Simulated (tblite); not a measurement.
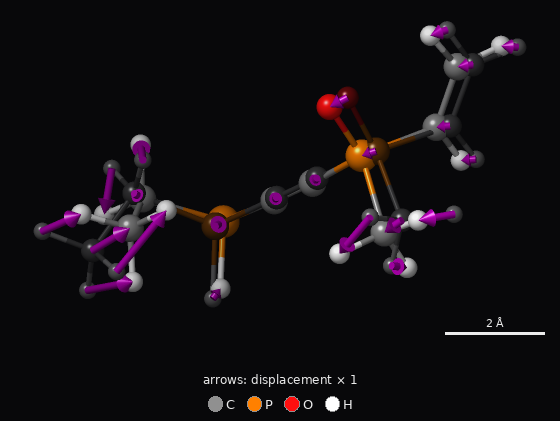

A relaxation of C₇H₁₂OP₂. The starting structure is drawn faded, the final one solid; purple arrows show the displacements, at their true length. The two geometries are superimposed by the best rigid fit.

A ball-and-stick model, seen from a free direction.

Computed with GFN2-xTB geometry optimisation, gas phase (tblite 0.8.0). 

**Atoms of which element are displaced furthest, and by how much?**

Hydrogen: up to 1.66 Å, against 1.08 Å for carbon.

**Describe the change and its energy.**

After 207 geometry steps the energy has fallen by 102.7 kJ/mol. The largest moves after the best rigid fit, 1.66 Å, are those of H atoms. Largest moves by element: H 1.66 Å, C 1.08 Å, P 0.48 Å, O 0.41 Å. Near-neighbour distances that change, for instance: H–P 1.471 → 1.406 Å, C–P 1.817 → 1.765 Å, C–H 1.125 → 1.089 Å, O–P 1.498 → 1.466 Å. Among the angles between lasting bonds that change: C–P–H 110.8° → 93.6°, C–P–H 109.5° → 95.7°, C–P–C 107.2° → 98.0°. Among other motions, groups turn about C–P by about 35°. Cost: 3.4 s on 1 thread of Arm Neoverse N1, on a shared host.
